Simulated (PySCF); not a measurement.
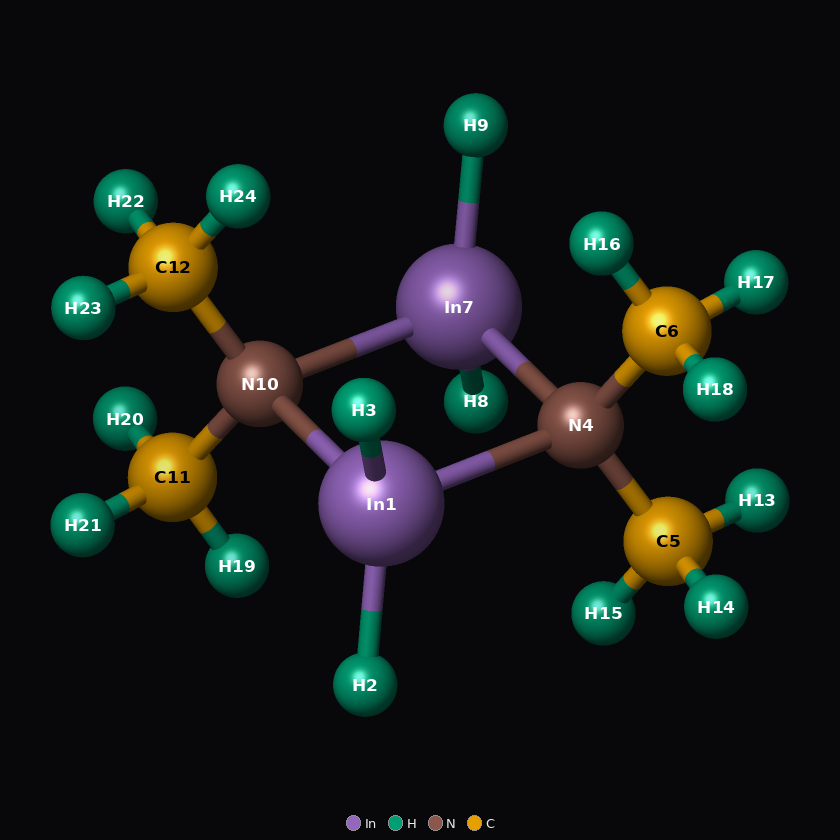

The geometry was computed by an optimisation with PBE0-D3(BJ)/def2-SVP. No frequency run is at hand to confirm it as a minimum.

### What is the geometry at C5?

C5 has 4 neighbours (N4 at 1.46, H13 at 1.11, H14 at 1.11, H15 at 1.10 Å); the arrangement is tetrahedral.

### How are the neighbours of atom 6 arranged?

C6 has 4 neighbours (N4 at 1.46, H16 at 1.10, H17 at 1.11, H18 at 1.11 Å); the arrangement is tetrahedral.

### What is the dihedral angle C5–N4–In7–N10?

117° in size, that is anticlinal.

Cost: the PBE0-D3(BJ)/def2-SVP geometry optimisation behind this (24 atoms in its input) took 6.3 min of wall time on one thread of Arm Neoverse V1, with a peak memory of 1.4 GiB. The host was shared with other jobs, which can slow a run.
